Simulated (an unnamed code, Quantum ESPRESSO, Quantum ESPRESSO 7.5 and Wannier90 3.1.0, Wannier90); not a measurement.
# zigzag graphene ribbon, 2 chains, no spin: Wannier functions and conductance

Aim: a Wannier model and the conductance steps that follow from it, for this wire: zigzag graphene ribbon, 2 chains, no spin.

Program: Quantum ESPRESSO 7.5 and Wannier90 3.1.0. Level of theory: plane-wave DFT, PBE, GBRV ultrasoft pseudopotentials (cross-check by the unnamed code with PAW datasets). Results are calculated unless marked as measured.

## 1. Starting point

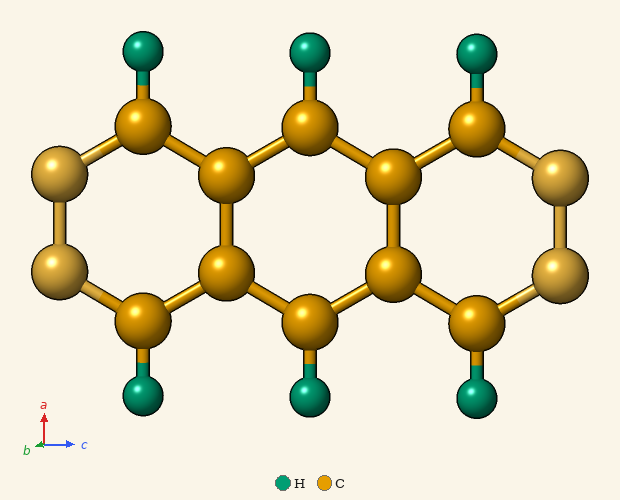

The starting structure, seen from the side, with the c axis across the page (hydrogen teal, carbon orange). 1×1×2 cells are drawn. Some periodic images of atoms are drawn too.

The cell holds 6 atoms: 2 H and 4 C. Cell: a = 13.020 Å, b = 9.000 Å, c = 2.460 Å, α = 90.0°, β = 90.0°, γ = 90.0°. It derives from C. Vacuum lies along a and b. The structure's axis is c.

## 2. Self-consistent run

Input file scf.in:

```
&control
  prefix = 'scf'
  outdir = './out'
  pseudo_dir = './pseudo'
  calculation = 'scf'
  tprnfor = .true.
/
&system
  ibrav = 0
  nat = 6
  ntyp = 2
  ecutwfc = 34
  ecutrho = 170
  occupations = 'smearing'
  smearing = 'mv'
  degauss = 0.005
/
&electrons
  conv_thr = 1e-07
  mixing_beta = 0.4
  electron_maxstep = 120
  mixing_mode = 'local-TF'
/
ATOMIC_SPECIES
  H   1.0080  h_pbe_v1.4.uspp.F.UPF
  C   12.0110  c_pbe_v1.2.uspp.F.UPF
CELL_PARAMETERS angstrom
  13.02000000000000 0.00000000000000 0.00000000000000
  0.00000000000000 9.00000000000000 0.00000000000000
  0.00000000000000 0.00000000000000 2.45951214674781
ATOMIC_POSITIONS crystal
  H   -0.192780338000 0.000000000000 0.000000000000
  C   -0.109062980000 0.000000000000 0.000000000000
  C   0.109062980000 0.000000000000 0.000000000000
  H   0.192780338000 0.000000000000 0.000000000000
  C   -0.054531490000 0.000000000000 0.499999970200
  C   0.054531490000 0.000000000000 0.499999970200
K_POINTS automatic
  1 1 28 0 0 0
```

The run is started by

```console
$ OMP_NUM_THREADS=1 mpirun -n 2 pw.x -nk 2 -in scf.in > scf.out
```

Log:

```text
Program PWSCF v.7.5 starts
[citation notice left out]

     Parallel version (MPI & OpenMP), running on       2 processor cores
     Number of MPI processes:                 2
     Threads/MPI process:                     1

     MPI processes distributed on     1 nodes
[...]
Current dimensions of program PWSCF are:
     Max number of different atomic species (ntypx) = 10
     Max number of k-points (npk) =  40000
     Max angular momentum in pseudopotentials (lmaxx) =  4
     Message from routine setup:
     using ibrav=0 with symmetry is DISCOURAGED, use correct ibrav instead

     K-points division:     npool     =       2
     Subspace diagonalization in iterative solution of the eigenvalue problem:
     a serial algorithm will be used

     G-vector sticks info
     --------------------
     sticks:   dense  smooth     PW     G-vecs:    dense   smooth      PW
     Sum        5669    4533   1405                72895    52149    9041

     Using Slab Decomposition

     bravais-lattice index     =            0
     lattice parameter (alat)  =      24.6042  a.u.
     unit-cell volume          =    1944.9080 (a.u.)^3
     number of atoms/cell      =            6
     number of atomic types    =            2
     number of electrons       =        18.00
     number of Kohn-Sham states=           13
     kinetic-energy cutoff     =      34.0000  Ry
     charge density cutoff     =     170.0000  Ry
     scf convergence threshold =      1.0E-07
     mixing beta               =       0.4000
     number of iterations used =            8  local-TF  mixing
     Exchange-correlation= SLA  PW   PBE  PBE
                           (   1   4   3   4   0   0   0)

     celldm(1)=  24.604234  celldm(2)=   0.000000  celldm(3)=   0.000000
     celldm(4)=   0.000000  celldm(5)=   0.000000  celldm(6)=   0.000000

     crystal axes: (cart. coord. in units of alat)
               a(1) = (   1.000000   0.000000   0.000000 )
               a(2) = (   0.000000   0.691244   0.000000 )
               a(3) = (   0.000000   0.000000   0.188903 )

     reciprocal axes: (cart. coord. in units 2 pi/alat)
               b(1) = (  1.000000  0.000000  0.000000 )
               b(2) = (  0.000000  1.446667  0.000000 )
               b(3) = (  0.000000  0.000000  5.293733 )

     PseudoPot. # 1 for H  read from file:
     ./pseudo/h_pbe_v1.4.uspp.F.UPF
     Pseudo is Ultrasoft, Zval =  1.0
     Generated by new atomic code, or converted to UPF format
     Using radial grid of  615 points,  2 beta functions with:
                l(1) =   0
                l(2) =   0
     Q(r) pseudized with  8 coefficients,  rinner =    0.700

     PseudoPot. # 2 for C  read from file:
     ./pseudo/c_pbe_v1.2.uspp.F.UPF
     Pseudo is Ultrasoft + core correction, Zval =  4.0
     Generated by new atomic code, or converted to UPF format
     Using radial grid of  721 points,  4 beta functions with:
                l(1) =   0
                l(2) =   0
                l(3) =   1
                l(4) =   1
     Q(r) pseudized with  8 coefficients,  rinner =    1.100   1.100   1.100

     atomic species   valence    mass     pseudopotential
     H                 1.00     1.00800     H ( 1.00)
     C                 4.00    12.01100     C ( 1.00)

      8 Sym. Ops., with inversion, found

   Cartesian axes

     site n.     atom                  positions (alat units)
         1        H      tau(   1) = (  -0.1927803   0.0000000   0.0000000  )
         2        C      tau(   2) = (  -0.1090630   0.0000000   0.0000000  )
         3        C      tau(   3) = (   0.1090630   0.0000000   0.0000000  )
         4        H      tau(   4) = (   0.1927803   0.0000000   0.0000000  )
         5        C      tau(   5) = (  -0.0545315   0.0000000   0.0944513  )
         6        C      tau(   6) = (   0.0545315   0.0000000   0.0944513  )

     number of k points=    15  Marzari-Vanderbilt smearing, width (Ry)=  0.0050
                       cart. coord. in units 2pi/alat
        k(    1) = (   0.0000000   0.0000000   0.0000000), wk =   0.0714286
        k(    2) = (   0.0000000   0.0000000   0.1890619), wk =   0.1428571
        k(    3) = (   0.0000000   0.0000000   0.3781238), wk =   0.1428571
        k(    4) = (   0.0000000   0.0000000   0.5671857), wk =   0.1428571
        k(    5) = (   0.0000000   0.0000000   0.7562475), wk =   0.1428571
        k(    6) = (   0.0000000   0.0000000   0.9453094), wk =   0.1428571
        k(    7) = (   0.0000000   0.0000000   1.1343713), wk =   0.1428571
        k(    8) = (   0.0000000   0.0000000   1.3234332), wk =   0.1428571
        k(    9) = (   0.0000000   0.0000000   1.5124951), wk =   0.1428571
        k(   10) = (   0.0000000   0.0000000   1.7015570), wk =   0.1428571
[...]
k(   15) = (   0.0000000   0.0000000  -2.6468664), wk =   0.0714286

     Dense  grid:    72895 G-vectors     FFT dimensions: ( 108,  72,  20)

     Smooth grid:    52149 G-vectors     FFT dimensions: (  96,  64,  18)

     Estimated max dynamical RAM per process >      89.73 MB

     Estimated total dynamical RAM >     161.66 MB

     Initial potential from superposition of free atoms

     starting charge      17.9998, renormalised to      18.0000

     negative rho (up, down):  2.767E-05 0.000E+00
     Starting wfcs are   18 randomized atomic wfcs

     total cpu time spent up to now is        0.6 secs

     per-process dynamical memory:    51.4 Mb

     Self-consistent Calculation

     iteration #  1     ecut=    34.00 Ry     beta= 0.40
     Davidson diagonalization with overlap
     ethr =  1.00E-02,  avg # of iterations =  3.3

     total cpu time spent up to now is        1.7 secs

     total energy              =     -48.41677958 Ry
     estimated scf accuracy    <       0.61980278 Ry

     iteration #  2     ecut=    34.00 Ry     beta= 0.40
[...]
Minimization algorithm failed to find Fermi energy: reverting to bisection
     Possible cause: smearing is larger than the electronic band-gap.

[...]
total energy              =     -48.22717911 Ry
     estimated scf accuracy    <       0.37269092 Ry

     iteration #  3     ecut=    34.00 Ry     beta= 0.40
[...]
total energy              =     -48.28045380 Ry
     estimated scf accuracy    <       0.04474318 Ry

     iteration #  4     ecut=    34.00 Ry     beta= 0.40
[...]
total energy              =     -48.26488255 Ry
     estimated scf accuracy    <       0.04505950 Ry

     iteration #  5     ecut=    34.00 Ry     beta= 0.40
[...]
negative rho (up, down):  2.177E-05 0.000E+00

[...]
total energy              =     -48.26584640 Ry
     estimated scf accuracy    <       0.01028733 Ry

     iteration #  6     ecut=    34.00 Ry     beta= 0.40
[...]
negative rho (up, down):  1.766E-03 0.000E+00

[...]
total energy              =     -48.26606359 Ry
     estimated scf accuracy    <       0.00396823 Ry

     iteration #  7     ecut=    34.00 Ry     beta= 0.40
[...]
negative rho (up, down):  1.628E-02 0.000E+00

[...]
total energy              =     -48.26598359 Ry
     estimated scf accuracy    <       0.00286788 Ry

     iteration #  8     ecut=    34.00 Ry     beta= 0.40
[...]
negative rho (up, down):  1.351E-02 0.000E+00

[...]
total energy              =     -48.26662687 Ry
     estimated scf accuracy    <       0.00114093 Ry

     iteration #  9     ecut=    34.00 Ry     beta= 0.40
[...]
negative rho (up, down):  3.898E-03 0.000E+00

[...]
total energy              =     -48.26640228 Ry
     estimated scf accuracy    <       0.00032724 Ry

     iteration # 10     ecut=    34.00 Ry     beta= 0.40
[...]
negative rho (up, down):  3.702E-03 0.000E+00

[...]
total energy              =     -48.26640889 Ry
     estimated scf accuracy    <       0.00011088 Ry

     iteration # 11     ecut=    34.00 Ry     beta= 0.40
[...]
negative rho (up, down):  1.900E-03 0.000E+00

[...]
total energy              =     -48.26637929 Ry
     estimated scf accuracy    <       0.00005022 Ry

     iteration # 12     ecut=    34.00 Ry     beta= 0.40
[...]
negative rho (up, down):  1.766E-03 0.000E+00

[...]
total energy              =     -48.26641187 Ry
     estimated scf accuracy    <       0.00000072 Ry

     iteration # 13     ecut=    34.00 Ry     beta= 0.40
[...]
negative rho (up, down):  1.778E-03 0.000E+00

[...]
total energy              =     -48.26641415 Ry
     estimated scf accuracy    <       0.00000035 Ry

     iteration # 14     ecut=    34.00 Ry     beta= 0.40
[...]
negative rho (up, down):  1.652E-03 0.000E+00

[...]
total energy              =     -48.26640669 Ry
     estimated scf accuracy    <       0.00000073 Ry

     iteration # 15     ecut=    34.00 Ry     beta= 0.40
[...]
negative rho (up, down):  4.121E-04 0.000E+00

[...]
End of self-consistent calculation

          k = 0.0000 0.0000 0.0000 (  6519 PWs)   bands (ev):

   -20.8296 -18.2575 -13.8020  -9.8266  -8.8786  -7.7917  -6.6736  -6.3364
    -6.0454   0.5517   0.7104   1.0814   1.3824

          k = 0.0000 0.0000 0.1891 (  6531 PWs)   bands (ev):

   -20.8072 -18.2361 -13.7835  -9.8157  -8.8516  -7.8973  -6.6812  -6.3091
    -6.1415   0.5796   0.7156   1.1107   1.4127

          k = 0.0000 0.0000 0.3781 (  6527 PWs)   bands (ev):

   -20.7399 -18.1720 -13.7286  -9.7837  -8.7708  -8.1970  -6.7092  -6.4173
    -6.2272   0.6630   0.7280   1.1980   1.5033

          k = 0.0000 0.0000 0.5672 (  6513 PWs)   bands (ev):

   -20.6278 -18.0653 -13.6389  -9.7339  -8.6514  -8.6364  -6.8397  -6.7666
    -6.0909   0.7366   0.8007   1.3423   1.6537

          k = 0.0000 0.0000 0.7562 (  6531 PWs)   bands (ev):

   -20.4712 -17.9162 -13.5182  -9.6732  -9.2150  -8.4492  -7.3653  -6.8601
    -5.9010   0.7228   0.9908   1.5420   1.8632

          k = 0.0000 0.0000 0.9453 (  6517 PWs)   bands (ev):

   -20.2703 -17.7248 -13.3739  -9.8431  -9.6193  -8.2100  -7.9429  -6.9946
    -5.6580   0.6612   1.2306   1.7952   2.1309

[...]
the Fermi energy is    -2.3922 ev

     WARNING: integrated charge=    18.00424533, expected=    18.00000000

!    total energy              =     -48.26640651 Ry
     estimated scf accuracy    <       0.00000002 Ry
     smearing contrib. (-TS)   =       0.00001858 Ry
     internal energy E=F+TS    =     -48.26642509 Ry

     The total energy is F=E-TS. E is the sum of the following terms:
     one-electron contribution =    -210.99113230 Ry
     hartree contribution      =     108.26506402 Ry
     xc contribution           =     -15.86187614 Ry
     ewald contribution        =      70.32151933 Ry

     convergence has been achieved in  15 iterations

     negative rho (up, down):  4.121E-04 0.000E+00

     Forces acting on atoms (cartesian axes, Ry/au):

     atom    1 type  1   force =    -0.00553351   -0.00000000   -0.00000000
     atom    2 type  2   force =     0.04968025    0.00000000   -0.00000000
     atom    3 type  2   force =    -0.04968025    0.00000000   -0.00000000
     atom    4 type  1   force =     0.00553351    0.00000000   -0.00000000
     atom    5 type  2   force =    -0.08717045    0.00000000   -0.00000000
     atom    6 type  2   force =     0.08717045   -0.00000000   -0.00000000

     Total force =     0.142109     Total SCF correction =     0.000201

[...]
=------------------------------------------------------------------------------=
   JOB DONE.
=------------------------------------------------------------------------------=
```

Wall time 17 s (2 MPI ranks of Arm Neoverse V2, shared host); peak memory 0.23 GiB.

This step gave:

| Quantity | Value |
| --- | --- |
| free energy | -656.6979 eV |
| Fermi energy | -2.392 eV |

The program's own clock; routines nest. Time by routine:

```tsv
routine	wall time (s)	calls
PWSCF	16.08	1
electrons	15.32	1
c_bands	9.71	15
cegterg	9.33	120
h_psi	7.48	573
fftw	6.82	10644
vloc_psi	6.49	573
mix_rho	3.01	15
sum_band	1.69	15
ffts	1.57	1513
v_of_rho	0.67	16
calbec	0.65	725
init_run	0.53	1
add_vuspsi	0.49	573
```

The run needed 15 iterations to bring the estimated error under 1e-07 Ry; the largest force on any atom, held or free, is 2.24 eV/Å.

## 3. Full uniform mesh without symmetry

Wannier90 needs the states on a whole uniform mesh, listed point by point, without symmetry.

nscf.in is the input of step 2 with these lines changed:

```diff
@@ -1,7 +1,6 @@
 &control
-  prefix = 'scf'
+  prefix = 'nscf'
   outdir = './out'
   pseudo_dir = './pseudo'
-  calculation = 'scf'
-  tprnfor = .true.
+  calculation = 'nscf'
 /
@@ -16,5 +15,8 @@
   degauss = 0.005
+  nosym = .true.
+  noinv = .true.
+  nbnd = 19
 /
 &electrons
-  conv_thr = 1e-07
+  conv_thr = 1e-09
   mixing_beta = 0.4
@@ -22,2 +24,3 @@
   mixing_mode = 'local-TF'
+  diago_full_acc = .true.
 /
@@ -37,3 +40,17 @@
   C   0.054531490000 0.000000000000 0.499999970200
-K_POINTS automatic
-  1 1 28 0 0 0
+K_POINTS crystal
+14
+  0.0000000000 0.0000000000 0.0000000000 0.0714285714
+  0.0000000000 0.0000000000 0.0714285714 0.0714285714
+  0.0000000000 0.0000000000 0.1428571429 0.0714285714
+  0.0000000000 0.0000000000 0.2142857143 0.0714285714
+  0.0000000000 0.0000000000 0.2857142857 0.0714285714
+  0.0000000000 0.0000000000 0.3571428571 0.0714285714
+  0.0000000000 0.0000000000 0.4285714286 0.0714285714
+  0.0000000000 0.0000000000 0.5000000000 0.0714285714
+  0.0000000000 0.0000000000 0.5714285714 0.0714285714
+  0.0000000000 0.0000000000 0.6428571429 0.0714285714
+  0.0000000000 0.0000000000 0.7142857143 0.0714285714
+  0.0000000000 0.0000000000 0.7857142857 0.0714285714
+  0.0000000000 0.0000000000 0.8571428571 0.0714285714
+  0.0000000000 0.0000000000 0.9285714286 0.0714285714
```

The run is started by

```console
$ cp -r out/scf.save out/nscf.save
$ cp out/scf.xml out/nscf.xml
$ OMP_NUM_THREADS=1 mpirun -n 2 pw.x -nk 1 -in nscf.in > nscf.out
```

Log:

```text
[banner, memory and clock lines left out]
Program PWSCF v.7.5 starts
[citation notice left out]

[...]
bravais-lattice index     =            0
     lattice parameter (alat)  =      24.6042  a.u.
     unit-cell volume          =    1944.9080 (a.u.)^3
     number of atoms/cell      =            6
     number of atomic types    =            2
     number of electrons       =        18.00
     number of Kohn-Sham states=           19
     kinetic-energy cutoff     =      34.0000  Ry
     charge density cutoff     =     170.0000  Ry
     Exchange-correlation= SLA  PW   PBE  PBE
                           (   1   4   3   4   0   0   0)

[...]
PseudoPot. # 1 for H  read from file:
     ./pseudo/h_pbe_v1.4.uspp.F.UPF
     Pseudo is Ultrasoft, Zval =  1.0
     Generated by new atomic code, or converted to UPF format
     Using radial grid of  615 points,  2 beta functions with:
                l(1) =   0
                l(2) =   0
     Q(r) pseudized with  8 coefficients,  rinner =    0.700

     PseudoPot. # 2 for C  read from file:
     ./pseudo/c_pbe_v1.2.uspp.F.UPF
     Pseudo is Ultrasoft + core correction, Zval =  4.0
     Generated by new atomic code, or converted to UPF format
     Using radial grid of  721 points,  4 beta functions with:
                l(1) =   0
                l(2) =   0
                l(3) =   1
                l(4) =   1
     Q(r) pseudized with  8 coefficients,  rinner =    1.100   1.100   1.100

     atomic species   valence    mass     pseudopotential
     H                 1.00     1.00800     H ( 1.00)
     C                 4.00    12.01100     C ( 1.00)

     No symmetry found

[...]
number of k points=    14  Marzari-Vanderbilt smearing, width (Ry)=  0.0050
[...]
Dense  grid:    72895 G-vectors     FFT dimensions: ( 108,  72,  20)

     Smooth grid:    52149 G-vectors     FFT dimensions: (  96,  64,  18)

     The potential is recalculated from file :
     ./out/nscf.save/charge-density

     negative rho (up, down):  4.121E-04 0.000E+00
     Starting wfcs are   18 randomized atomic wfcs +    1 random wfcs

     Band Structure Calculation
     Davidson diagonalization with overlap

     ethr =  5.56E-12,  avg # of iterations = 61.9

     End of band structure calculation

          k = 0.0000 0.0000 0.0000 (  6519 PWs)   bands (ev):

   -20.8294 -18.2576 -13.8021  -9.8271  -8.8785  -7.7916  -6.6737  -6.3367
    -6.0455   0.5657   0.7074   1.0719   1.3822   2.5715   2.5894   2.6735
     2.7207   3.5064   3.7603

          k = 0.0000 0.0000 0.3781 (  6527 PWs)   bands (ev):

   -20.7396 -18.1722 -13.7287  -9.7842  -8.7707  -8.1969  -6.7094  -6.4174
    -6.2275   0.6765   0.7254   1.1884   1.5024   2.6720   2.7089   2.7661
     2.8444   3.6305   3.8546

[...]
the Fermi energy is    -2.3945 ev
     (compare with:    -2.3922 eV, computed in scf)

[...]
```

It took 12 s on 2 MPI ranks; peak memory 0.12 GiB; 23 s of CPU time.

Numbers from this step:

```
Fermi energy : -2.394 eV
```

The program's own clock; routines nest. Time by routine:

```tsv
routine	wall time (s)	calls
PWSCF	11.01	1
electrons	10.78	1
c_bands	10.78	1
cegterg	10.49	49
h_psi	7.34	930
vloc_psi	6.43	930
fftw	5.82	17252
h_psi:calbec	0.45	930
calbec	0.44	930
add_vuspsi	0.43	930
s_psi	0.41	930
cdiaghg	0.3	881
init_run	0.14	1
g_psi	0.1	867
```

(Part 1 of 5 ends here.)

[Logs are printed without paths, hosts, clocks, repeated set-up lines and the standing remarks that a program may print on its own settings, such as how far it seeks lower states.]

[Hosts, paths, dates, database ids (printed as entryN), source tags and the programs' standing remarks are cut or masked in the printed files.]

[Maps of the electrostatic potential energy from the unnamed code leave out the sawtooth potential of an applied field or a dipole correction, so their vacuum need not be flat; planar profiles and work functions include it.]
